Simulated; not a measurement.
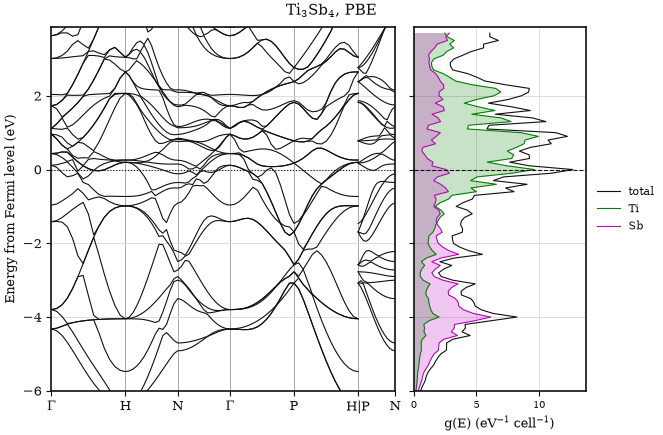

Band structure and density of states. Energies are counted from the Fermi level. The partial curves are projected on Löwdin-orthogonalised atomic shells.

> What lattice type does the k path imply?

A body-centred cubic lattice: the path Γ–H–N–Γ–P–H|P–N runs through the special points of its Brillouin zone.

System: Ti$_{3}$Sb$_{4}$, space group Im-3m (No. 229), 7 atoms in the cell.

DFT PBE, scalar-relativistic, plane waves, PAW, no spin polarisation, 8×8×8 k mesh, 420 eV cutoff, Gaussian smearing of 0.1 eV.

> Is there a gap at the Fermi level?

A metal: 4 bands cross the Fermi level along this path.

> What is the density of states at the Fermi level?

The density of states at the Fermi level is about 9.5 per eV and cell (mean within 0.25 eV), or 1.4 per atom.

> What carries the states at the Fermi level?

By projected weight, the states within 0.3 eV of the Fermi level are Ti (75 %) and Sb (25 %).

The structure is an invented one, so it need not be a known or stable phase. The run has no spin polarisation, and a density of states this high at the Fermi level may favour a magnetic state.

Run time: the PBE single point behind this (7 atoms in its input) needed 1.7 min (wall time) on one thread of Arm Neoverse V1, with a peak memory of 0.73 GiB. Launch command: `dft run input.yaml --threads 1 --pin off --max-ram 2048MiB --backend cpu --events-out ev --progress --plain --runs-dir out`. The host was shared, so the time is rough. The program was a development build.
